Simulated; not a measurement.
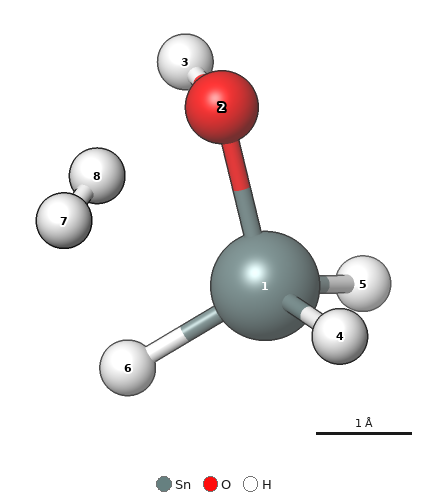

Fig. 1: The input geometry (ball-and-stick view, seen at a tilt; atoms are numbered from 1 in the order of the input). Sticks mark near contacts. Bond lengths as drawn: H–H 0.77 Å, H–O 0.98 Å, H–Sn 1.70 to 1.72 Å and O–Sn 1.99 Å.

**Nudged elastic band, with input and output: SnH6O**

- system: SnH6O
- method: RKS LDA/def2-mTZVP

It belongs to a series of runs on one base structure; here: band between the two ends. Figures and captions count atoms from 1; the log counts them from 0 in places.

## Output
```
Engine: dft, x86_64-unknown-linux-gnu
Functional definition: SPW92
  exchange = slater_x
  correlation = pw_c
793 factors; their error is unknown
mean field evaluation 1: about -7942.4675 eV, gradient 6.7e1 eV
mean field evaluation 2: about -7819.8691 eV, gradient 1.9e2 eV
mean field evaluation 4: about -7949.7956 eV, gradient 9.7e0 eV
mean field evaluation 8: about -7950.0356 eV, gradient 1.2e-1 eV
mean field evaluation 16: about -7950.0180 eV, gradient 5.2e-5 eV
mean field -7950.01796782 eV, -292.1577716017 hartree, gradient 5.2e-5 eV, S^2 0.000000; 0 other end points of the search recorded, 0 dependent functions left out
the calculation of the forces begins
reference -7950.01801602 eV, -292.1577733731 hartree; 18, 18 occupied and 60, 60 virtual orbitals, 793 factors
793 factors; their error is unknown
mean field evaluation 32: about -7950.3154 eV, gradient 7.1e-5 eV
mean field -7950.31538440 eV, -292.1687014594 hartree, gradient 7.1e-5 eV, S^2 0.000000; 0 other end points of the search recorded, 0 dependent functions left out
[... from here on the field's lines of each further geometry are left out, up to the last ...]
NEB iter   1: max|band force component| = 3.898e0 eV/Å  barrier→ = 2.1033 eV  barrier← = 2.4007 eV  Δτ_max = 0.2000 Å  (180 SCF iters)
NEB iter   2: max|band force component| = 1.761e0 eV/Å  barrier→ = 1.2194 eV  barrier← = 1.5169 eV  Δτ_max = 0.1971 Å  (152 SCF iters)
NEB iter   3: max|band force component| = 1.103e0 eV/Å  barrier→ = 1.1248 eV  barrier← = 1.4222 eV  Δτ_max = 0.2000 Å  (139 SCF iters)
NEB iter   4: max|band force component| = 3.731e0 eV/Å  barrier→ = 1.0974 eV  barrier← = 1.3948 eV  Δτ_max = 0.1004 Å  (138 SCF iters)
NEB iter   5: max|band force component| = 5.867e-1 eV/Å  barrier→ = 1.0957 eV  barrier← = 1.3931 eV  Δτ_max = 0.2000 Å  (132 SCF iters)
NEB iter   6: max|band force component| = 7.686e-1 eV/Å  barrier→ = 1.0746 eV  barrier← = 1.3721 eV  Δτ_max = 0.1021 Å  (141 SCF iters)
NEB iter   7: max|band force component| = 8.328e-1 eV/Å  barrier→ = 0.9732 eV  barrier← = 1.2706 eV  Δτ_max = 0.0508 Å  (133 SCF iters)
NEB iter   8: max|band force component| = 1.152e0 eV/Å  barrier→ = 0.9027 eV  barrier← = 1.2001 eV  Δτ_max = 0.0250 Å  (133 SCF iters)
NEB iter   9: max|band force component| = 6.185e-1 eV/Å  barrier→ = 0.8504 eV  barrier← = 1.1478 eV  Δτ_max = 0.0505 Å  (136 SCF iters)
NEB iter  10: max|band force component| = 5.838e-1 eV/Å  barrier→ = 0.7979 eV  barrier← = 1.0953 eV  CI = image 3  Δτ_max = 0.1023 Å  (134 SCF iters)
NEB iter  11: max|band force component| = 7.262e-1 eV/Å  barrier→ = 0.9868 eV  barrier← = 1.2842 eV  CI = image 3  Δτ_max = 0.1002 Å  (133 SCF iters)
NEB iter  12: max|band force component| = 7.125e-1 eV/Å  barrier→ = 0.9598 eV  barrier← = 1.2572 eV  CI = image 3  Δτ_max = 0.2000 Å  (130 SCF iters)
NEB iter  13: max|band force component| = 1.107e0 eV/Å  barrier→ = 1.1007 eV  barrier← = 1.3981 eV  CI = image 3  Δτ_max = 0.0995 Å  (140 SCF iters)
NEB iter  14: max|band force component| = 2.493e-1 eV/Å  barrier→ = 1.0245 eV  barrier← = 1.3219 eV  CI = image 3  Δτ_max = 0.1198 Å  (128 SCF iters)
NEB iter  15: max|band force component| = 1.522e-1 eV/Å  barrier→ = 1.0266 eV  barrier← = 1.3240 eV  CI = image 3  Δτ_max = 0.0439 Å  (131 SCF iters)
NEB iter  16: max|band force component| = 9.645e-2 eV/Å  barrier→ = 1.0205 eV  barrier← = 1.3180 eV  CI = image 3  Δτ_max = 0.0842 Å  (138 SCF iters)
NEB iter  17: max|band force component| = 1.441e-1 eV/Å  barrier→ = 1.0113 eV  barrier← = 1.3088 eV  CI = image 3  Δτ_max = 0.0423 Å  (133 SCF iters)
NEB iter  18: max|band force component| = 1.439e-1 eV/Å  barrier→ = 1.0076 eV  barrier← = 1.3051 eV  CI = image 3  Δτ_max = 0.0851 Å  (134 SCF iters)
NEB iter  19: max|band force component| = 1.443e-1 eV/Å  barrier→ = 0.9994 eV  barrier← = 1.2968 eV  CI = image 3  Δτ_max = 0.0422 Å  (130 SCF iters)
NEB iter  20: max|band force component| = 1.587e-1 eV/Å  barrier→ = 0.9958 eV  barrier← = 1.2932 eV  CI = image 3  Δτ_max = 0.0212 Å  (133 SCF iters)
NEB iter  21: max|band force component| = 1.411e-1 eV/Å  barrier→ = 0.9940 eV  barrier← = 1.2914 eV  CI = image 3  Δτ_max = 0.0212 Å  (134 SCF iters)
NEB iter  22: max|band force component| = 1.371e-1 eV/Å  barrier→ = 0.9925 eV  barrier← = 1.2899 eV  CI = image 3  Δτ_max = 0.0212 Å  (136 SCF iters)
NEB iter  23: max|band force component| = 1.113e-1 eV/Å  barrier→ = 0.9912 eV  barrier← = 1.2886 eV  CI = image 3  Δτ_max = 0.0424 Å  (134 SCF iters)
NEB iter  24: max|band force component| = 1.268e-1 eV/Å  barrier→ = 0.9892 eV  barrier← = 1.2866 eV  CI = image 3  Δτ_max = 0.0838 Å  (132 SCF iters)
NEB iter  25: max|band force component| = 1.268e-1 eV/Å  barrier→ = 0.9879 eV  barrier← = 1.2853 eV  CI = image 3  Δτ_max = 0.1650 Å  (132 SCF iters)
NEB iter  26: max|band force component| = 1.641e-1 eV/Å  barrier→ = 0.9879 eV  barrier← = 1.2853 eV  CI = image 3  Δτ_max = 0.0841 Å  (132 SCF iters)
NEB iter  27: max|band force component| = 1.523e-1 eV/Å  barrier→ = 0.9878 eV  barrier← = 1.2853 eV  CI = image 3  Δτ_max = 0.0834 Å  (135 SCF iters)
NEB iter  28: max|band force component| = 1.711e-1 eV/Å  barrier→ = 0.9878 eV  barrier← = 1.2852 eV  CI = image 3  Δτ_max = 0.0421 Å  (115 SCF iters)
NEB iter  29: max|band force component| = 1.360e-1 eV/Å  barrier→ = 0.9878 eV  barrier← = 1.2852 eV  CI = image 3  Δτ_max = 0.0420 Å  (114 SCF iters)
NEB iter  30: max|band force component| = 7.955e-2 eV/Å  barrier→ = 0.9878 eV  barrier← = 1.2852 eV  CI = image 3  Δτ_max = 0.0420 Å  (117 SCF iters)
the calculation of the forces begins
reference -7950.25357273 eV, -292.1664299226 hartree; 18, 18 occupied and 60, 60 virtual orbitals, 793 factors
793 factors; their error is unknown
mean field evaluation 1248: about -7949.0302 eV, gradient 6.7e-3 eV
mean field -7949.03019767 eV, -292.1214717180 hartree, gradient 5.2e-5 eV, S^2 0.000000; 1 other end points of the search recorded, 0 dependent functions left out
the calculation of the forces begins
reference -7949.03024514 eV, -292.1214734628 hartree; 18, 18 occupied and 60, 60 virtual orbitals, 793 factors
NEB iter  31: max|band force component| = 3.058e-2 eV/Å  barrier→ = 0.9878 eV  barrier← = 1.2852 eV  CI = image 3  Δτ_max = 0.0000 Å  (238 SCF iters)
```

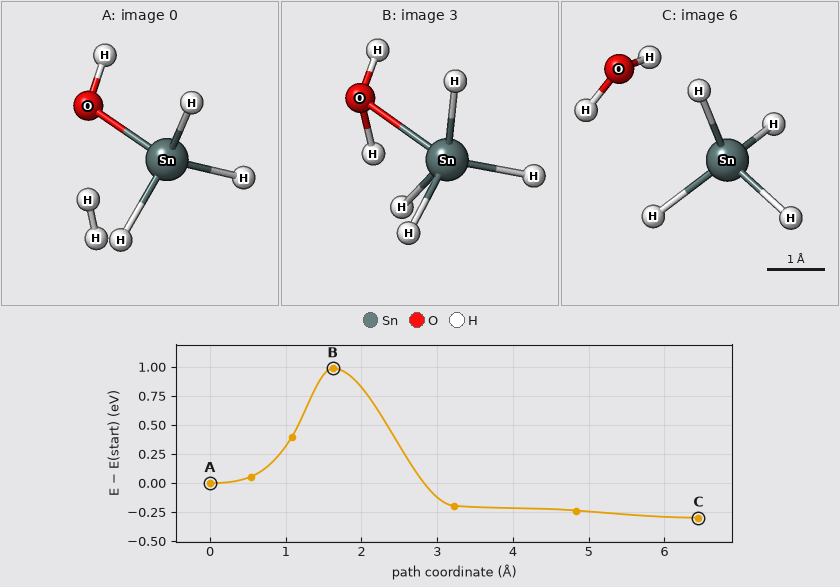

Fig. 2: Images of the last band (counted from 0; ball-and-stick, seen at a tilt) above the energy along the path; the line is a cubic interpolation that uses the forces. The highest image is number 3, 0.988 eV above the start and 1.285 eV above the end (the climbing image); the end lies 0.297 eV below the start. The path is 6.45 Å long. The band converged in 31 iterations.

```
Total energy: -7949.03024514 eV, -292.1214734628 hartree
Atom 0 at     0.064931    -0.172695    -0.112410 Å, force     0.000441    -0.000067     0.001209 eV/Å
Atom 1 at     0.158382    -0.029511     2.058327 Å, force     0.001856    -0.002612    -0.002942 eV/Å
Atom 2 at    -0.713025    -0.084102     2.509902 Å, force    -0.000284    -0.000499     0.000050 eV/Å
Atom 3 at     1.575065     0.197693    -0.815824 Å, force    -0.000397    -0.000046     0.000140 eV/Å
Atom 4 at    -0.927258     1.244050    -0.087570 Å, force    -0.000188     0.000246     0.000034 eV/Å
Atom 5 at    -0.834290    -1.429991    -0.851655 Å, force     0.000125     0.000277     0.000218 eV/Å
Atom 6 at     0.998307    -1.739507     1.004493 Å, force     0.000295    -0.000559    -0.000400 eV/Å
Atom 7 at     0.644287    -1.113337     1.793535 Å, force    -0.001847     0.003260     0.001691 eV/Å
Dipole moment:    -0.306598     0.039717    -0.020456 e Å
this run last wrote the band of iteration 31 to [file]
```

## The last band as extended XYZ (Å, eV, eV/Å)
```
8
Properties=species:S:1:pos:R:3:forces:R:3 image=0 energy=-7950.01797
Sn   -0.1783    0.2136   -0.0708    0.0141  -0.0148  -0.0001
O    -0.0081    0.0617    1.9043    0.0018   0.0012   0.0026
H    -0.8787    0.0491    2.3470   -0.0016  -0.0043   0.0044
H     1.4462    0.3793   -0.5603   -0.0006   0.0010  -0.0032
H    -1.1288    1.5992   -0.4127   -0.0136   0.0203  -0.0064
H    -0.9160   -1.2118   -0.6782    0.0012  -0.0012   0.0007
H     1.5084   -2.4013    1.3193   -0.0022  -0.0006   0.0048
H     1.1217   -1.8173    1.6502    0.0008  -0.0015  -0.0028
8
Properties=species:S:1:pos:R:3:forces:R:3 image=1 energy=-7949.96206
Sn   -0.1057    0.1288   -0.0354   -0.0434   0.0693   0.0016
O     0.0471    0.0908    1.9552   -0.0185   0.0296  -0.0204
H    -0.8194   -0.0363    2.3885   -0.0212   0.0333  -0.0264
H     1.5046    0.3078   -0.5721   -0.0229   0.0304   0.0558
H    -1.0919    1.4928   -0.3355   -0.0410   0.0634  -0.0965
H    -0.8039   -1.3149   -0.6518   -0.0167   0.0270   0.0714
H     1.2636   -2.1655    1.1312    0.0847  -0.1398   0.0330
H     0.9719   -1.6309    1.6186    0.0790  -0.1133  -0.0185
8
Properties=species:S:1:pos:R:3:forces:R:3 image=2 energy=-7949.62022
Sn   -0.0301   -0.0119   -0.0456   -0.1959   0.2955   0.1276
O     0.0976    0.0567    1.9887   -0.1081   0.2277  -0.1552
H    -0.7604   -0.0671    2.4425   -0.0789   0.1135  -0.1415
H     1.5369    0.2218   -0.7001   -0.0815  -0.0257   0.2005
H    -1.0141    1.3671   -0.1709   -0.1621   0.2327  -0.2237
H    -0.7924   -1.3831   -0.7611    0.0611   0.0473   0.2298
H     1.1015   -1.9049    1.0823    0.1958  -0.3356   0.2022
H     0.8273   -1.4060    1.6630    0.3695  -0.5554  -0.2399
8
Properties=species:S:1:pos:R:3:forces:R:3 image=3 energy=-7949.03020
Sn    0.0649   -0.1727   -0.1124    0.0004  -0.0001   0.0012
O     0.1584   -0.0295    2.0583    0.0019  -0.0026  -0.0029
H    -0.7130   -0.0841    2.5099   -0.0003  -0.0005   0.0001
H     1.5751    0.1977   -0.8158   -0.0004   0.0000   0.0001
H    -0.9273    1.2441   -0.0876   -0.0002   0.0002   0.0000
H    -0.8343   -1.4300   -0.8517    0.0001   0.0003   0.0002
H     0.9983   -1.7395    1.0045    0.0003  -0.0006  -0.0004
H     0.6443   -1.1133    1.7935   -0.0018   0.0033   0.0017
8
Properties=species:S:1:pos:R:3:forces:R:3 image=4 energy=-7950.21320
Sn    0.1923   -0.4042   -0.4971   -0.0058  -0.0156  -0.0383
O     0.2315   -0.0712    2.8658    0.0152   0.0153   0.0704
H    -0.7421   -0.0633    2.7937   -0.0113   0.0227   0.0287
H     1.5668    0.2644   -1.2547   -0.0051  -0.0011  -0.0292
H    -0.7573    0.8297    0.2039    0.0205  -0.0623   0.0263
H    -0.7646   -1.2961   -1.5974    0.0141   0.0088  -0.0813
H     0.7428   -1.5482    0.6677   -0.0333   0.0310  -0.0069
H     0.4970   -0.8385    2.3170    0.0057   0.0013   0.0303
8
Properties=species:S:1:pos:R:3:forces:R:3 image=5 energy=-7950.25352
Sn    0.3624   -0.2246   -0.5404    0.0046   0.0026  -0.0041
O    -0.3393   -0.3325    2.5237   -0.0251   0.0011  -0.0203
H    -0.9515   -0.5765    3.2437   -0.0131  -0.0199   0.0245
H     1.4213    0.1444   -1.8396   -0.0056  -0.0100  -0.0275
H    -0.2196    1.2212    0.1403    0.0219   0.0178  -0.0047
H    -0.9249   -1.1772   -1.1414   -0.0057  -0.0006   0.0233
H     1.2634   -1.1618    0.5786    0.0226   0.0172  -0.0001
H     0.3547   -1.0204    2.5339    0.0004  -0.0082   0.0088
8
Properties=species:S:1:pos:R:3:forces:R:3 image=6 energy=-7950.31538
Sn    0.4451   -0.1242   -0.3576    0.0004  -0.0030   0.0016
O    -0.4287   -0.4242    2.4284   -0.0024  -0.0016   0.0000
H    -1.1926   -1.0233    2.3149    0.0059   0.0024  -0.0018
H     0.9822   -0.0571   -1.9950   -0.0015   0.0006   0.0007
H     0.2413    1.4712    0.2059    0.0006   0.0002   0.0001
H    -1.0274   -0.9984   -0.3510    0.0000   0.0001   0.0003
H     1.6510   -0.9642    0.5234    0.0006   0.0011  -0.0012
H     0.2955   -1.0071    2.7298   -0.0036   0.0001   0.0003
```

This output came from the following input.

## Input file
```yaml
crystal:
  periodic: [false, false, false]
  atoms:
    - { symbol: Sn, position_ang: [-0.178265, 0.213633, -0.070801] }
    - { symbol: O, position_ang: [-0.008117, 0.061658, 1.904325] }
    - { symbol: H, position_ang: [-0.878718, 0.049092, 2.347049] }
    - { symbol: H, position_ang: [1.446164, 0.379301, -0.560344] }
    - { symbol: H, position_ang: [-1.128788, 1.599243, -0.412739] }
    - { symbol: H, position_ang: [-0.916036, -1.211757, -0.678166] }
    - { symbol: H, position_ang: [1.508416, -2.401293, 1.319252] }
    - { symbol: H, position_ang: [1.121745, -1.817277, 1.650221] }
basis:
  gaussian: { orbitals: def2-mTZVP }
hamiltonian:
  xc: lda
neb:
  order_check: false
  images: 5
  f_tol: 0.05
  max_iterations: 60
  final_atoms:
    - { symbol: Sn, position_ang: [0.44514088, -0.12421424, -0.35761002] }
    - { symbol: O, position_ang: [-0.42874874, -0.42423313, 2.4284133] }
    - { symbol: H, position_ang: [-1.19257705, -1.02327049, 2.31489401] }
    - { symbol: H, position_ang: [0.98217929, -0.05713511, -1.99502931] }
    - { symbol: H, position_ang: [0.24132519, 1.47115374, 0.20592881] }
    - { symbol: H, position_ang: [-1.02744056, -0.99843439, -0.35103133] }
    - { symbol: H, position_ang: [1.65098546, -0.96417376, 0.52340642] }
    - { symbol: H, position_ang: [0.29553653, -1.00709262, 2.72982513] }
  initial_path:
    images:
      - { positions_ang: [[-0.178265, 0.213633, -0.070801], [-0.008117, 0.061658, 1.904325], [-0.878718, 0.049092, 2.347049], [1.446164, 0.379301, -0.560344], [-1.128788, 1.599243, -0.412739], [-0.916036, -1.211757, -0.678166], [1.508416, -2.401293, 1.319252], [1.121745, -1.817277, 1.650221]] }
      - { positions_ang: [[-0.12171624, 0.14461147, -0.0454152], [-0.00082695, 0.03521123, 2.04125692], [-0.88281548, -0.06969728, 2.45069199], [1.50626672, 0.25989499, -0.57015848], [-1.03280305, 1.54220957, -0.45886488], [-0.88620044, -1.2782591, -0.64579958], [1.36240811, -2.1379964, 1.08659584], [1.02208833, -1.62337448, 1.6404904]] }
      - { positions_ang: [[-0.06516747, 0.07558995, -0.0200294], [0.0064631, 0.00876446, 2.17818884], [-0.88691295, -0.18848657, 2.55433498], [1.56636944, 0.14048898, -0.57997296], [-0.93681811, 1.48517615, -0.50499077], [-0.85636488, -1.3447612, -0.61343316], [1.21640022, -1.8746998, 0.85393968], [0.92243166, -1.42947197, 1.63075979]] }
      - { positions_ang: [[-0.00861871, 0.00656842, 0.0053564], [0.01375315, -0.01768231, 2.31512076], [-0.89101043, -0.30727585, 2.65797798], [1.62647215, 0.02108296, -0.58978744], [-0.84083316, 1.42814272, -0.55111665], [-0.82652933, -1.4112633, -0.58106675], [1.07039233, -1.6114032, 0.62128352], [0.822775, -1.23556945, 1.62102919]] }
      - { positions_ang: [[0.14263449, -0.0370258, -0.11563241], [-0.13374748, -0.15319925, 2.35288494], [-0.99153264, -0.54594073, 2.54361665], [1.41170787, -0.00498973, -1.0582014], [-0.48011371, 1.44247973, -0.29876816], [-0.89349974, -1.27365366, -0.50438827], [1.26392337, -1.39566005, 0.58865782], [0.64702884, -1.15941051, 1.99062783]] }
      - { positions_ang: [[0.29388768, -0.08062002, -0.23662121], [-0.28124811, -0.28871619, 2.39064912], [-1.09205485, -0.78460561, 2.42925533], [1.19694358, -0.03106242, -1.52661536], [-0.11939426, 1.45681673, -0.04641968], [-0.96047015, -1.13604402, -0.4277098], [1.45745442, -1.17991691, 0.55603212], [0.47128269, -1.08325156, 2.36022648]] }
      - { positions_ang: [[0.44514088, -0.12421424, -0.35761002], [-0.42874874, -0.42423313, 2.4284133], [-1.19257705, -1.02327049, 2.31489401], [0.98217929, -0.05713511, -1.99502931], [0.24132519, 1.47115374, 0.20592881], [-1.02744056, -0.99843439, -0.35103133], [1.65098546, -0.96417376, 0.52340642], [0.29553653, -1.00709262, 2.72982513]] }
```

Launch command:
```bash
dft run input.yaml --threads 1 --pin off --max-ram 2048MiB --backend cpu --events-out ev --progress --plain --runs-dir out
```

## Summary

- outcome: converged
- highest image above the start: 0.988 eV
- highest image above the end: 1.285 eV
- hardware: 1 thread of AMD EPYC (Zen 3), 192 GiB of memory available, shared host
- wall time: 2.7 min
- peak memory: 0.15 GiB

Whether the highest image is a saddle point, and of what order, was not checked.
